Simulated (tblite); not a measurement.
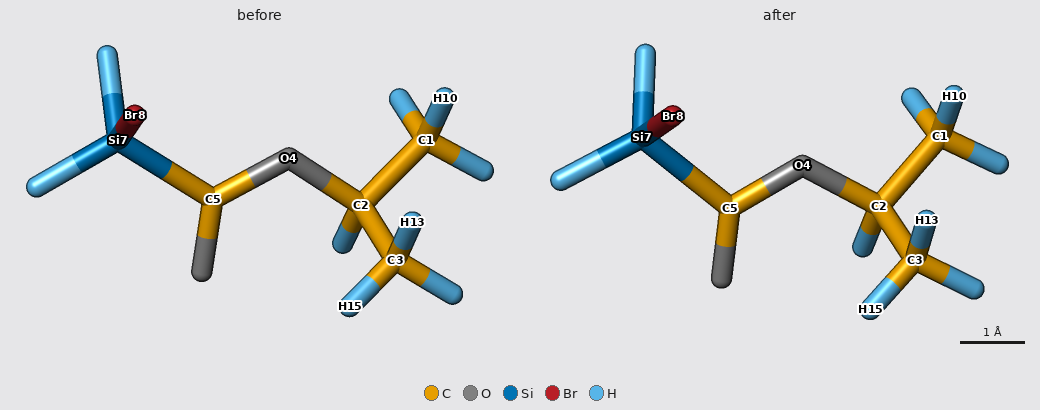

The structure of C$_{4}$H$_{9}$BrO$_{2}$Si before (left) and after (right) a relaxation, at one scale.

The picture is a stick view, seen at a tilt.

Method: tblite, GFN2-xTB geometry optimisation, gas phase. 

### What changed between the two?

The largest move after the best rigid fit is that of the Br atom, 0.31 Å. By element the largest moves are Br 0.31 Å, H 0.29 Å, C 0.16 Å, O 0.16 Å, Si 0.10 Å. Near-neighbour distances that change, for instance: H–Si 1.505 → 1.454 Å, C–O 1.366 → 1.327 Å, C–O 1.228 → 1.206 Å, C–H 1.105 → 1.086 Å. Bond angles that change, for instance: H–Si–H 106.8° → 116.1°, O–C–Si 117.0° → 108.4°, O–C–Si 117.7° → 126.1°. Over 65 geometry steps the energy falls by 0.211 eV. The run took 0.87 s on 1 thread of Arm Neoverse N1, with other jobs on the host.
